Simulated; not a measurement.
## A substitution series on C: H to CH3

On one C centre that keeps SH, n of the H ligands are replaced by CH3. The atomisation energy (no zero-point term) y in kJ/mol at CCSD(T)/CBS estimate. Shapes, held fixed at every level: PBE0-D4/def2-TZVP. Flexible molecules stand in one conformer, not always the lowest. Programs: an electronic-structure code.

```
molecule  n  y (kJ/mol)
    CH4S  0        1987
   C2H6S  1        3223
   C3H8S  2           ?
  C4H10S  3        5704
```

Fit y = c + s·n to the known rows and predict C3H8S.


1. Means of the 3 rows: n = 1.33333, y = 3638.0.
2. Σ(Δn)² = 4.6667, Σ(Δn·Δy) = 5783, so the slope is 5783/4.6667 = 1239.2.
3. Intercept: 3638.0 − (1239.2) × 1.33333 = 1985.7. The largest residual of the fit is 1.9.
4. C3H8S: 1985.7 + (1239.2) × 2 = 4464 kJ/mol.

The run gave 4462 kJ/mol, so the prediction is off by +2 kJ/mol, about the scatter of the fit. The steps are nearly additive. The slope is the difference between a C–CH3 and a C–H bond with the ligands’ own bonds. Other levels give for C3H8S: PBE-D4/def2-TZVPP 4531; BHLYP-D4/def2-TZVPP 4364 kJ/mol. The CBS estimate extrapolates MP2 from def2-TZVPP and def2-QZVPP and adds CCSD(T) − MP2 in the triple-zeta set or, for some species, extrapolates the CCSD(T) correlation energy itself, cores frozen.

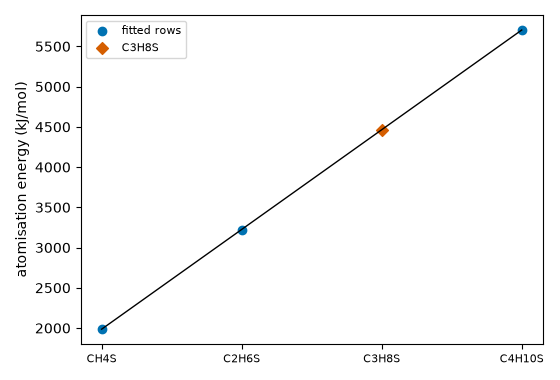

The fitted line, with the withheld member.

Wall-clock times with 6 to 15 atoms in the input, where recorded: PBE-D4/def2-TZVPP single point (4 runs), 0.4 to 4.3 s each; BHLYP-D4/def2-TZVPP single point (4 runs), 0.4 to 4.6 s each. They ran on 4 threads of various Intel Xeon processors (where recorded). The times give a sense of scale, and aren't a controlled comparison. Some hosts were shared, so the times are rough. The program was a development build.
